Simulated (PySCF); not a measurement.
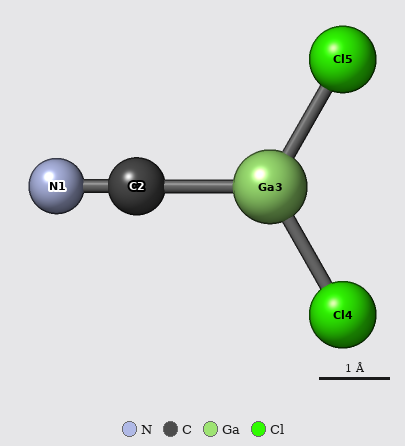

**Figure 1.** The input geometry (ball-and-stick view, seen on its broad side; atoms are numbered from 1 in the order of the input). Sticks mark near contacts. Bond lengths as drawn: Cl–Ga 2.11 Å, C–Ga 1.92 Å and C–N 1.15 Å.

**CCl2GaN (charge +1): single-point calculation**

CCl2GaN, charge +1, multiplicity 2, computed with wB97M-V/cc-pVDZ, UKS (PySCF 2.14.0).

The geometry is that of the parent species in another charge or spin state. The geometry comes from this level: PBE0-D4/def2-TZVP.

The input (job.py):
```python
from pyscf import gto, dft

mol = gto.M(
    atom='''
N      0.909600    -1.318100     1.914000
C      0.493500    -0.715000     1.025200
Ga    -0.199400     0.288700    -0.455700
Cl    -1.735500    -0.526200    -1.643200
Cl     0.581700     2.197000    -0.881800
''',
    max_memory=1860,
    spin=1,
    basis='cc-pvdz',
    verbose=3,
    charge=1,
)

mf = dft.UKS(mol, xc='wb97m-v')
mf.grids.level = 5
mf.nlcgrids.level = 1
mf.conv_tol = 1e-10
mf.kernel()
if not mf.converged:
    mf = mf.newton().run(mf.mo_coeff, mf.mo_occ)

e_final = mf.e_tot
print(f'total energy: {e_final:.8f} hartree')
```

Hardware: 1 thread of Arm Neoverse V1, 24 GiB of memory available, shared host.

Command:
```bash
OMP_NUM_THREADS=1 python job.py
```

What the program printed:
```
[file] SyntaxWarning: invalid escape sequence '\W'
  S = {(paw_set(r)[0], bool(re.search(r"spin_orbit\W+true|paw_fr", str((r.get("files") or {}).get("input") or "")) or re.search("(?i)spin.orbit\W+(value\W+)?(true|yes)|value\W+spin-orbit", json.dumps(r.get("inputs"), default=str)))) for r in records}

WARN: HOMO -0.384569780470184 >= LUMO -0.384569780470183

converged SCF energy = -2937.56895753486  <S^2> = 0.75640653  2S+1 = 2.0063963
total energy: -2937.56895753 hartree
```

Summary:

| quantity | value |
| --- | --- |
| outcome | converged |
| total energy | −2937.568958 hartree |
| basis functions | 91 |
| ⟨S²⟩ | 0.756 |
| wall time | 6.7 min |
| peak memory | 0.52 GiB |

Further notes kept with the run: dipole of an ion depends on the origin.
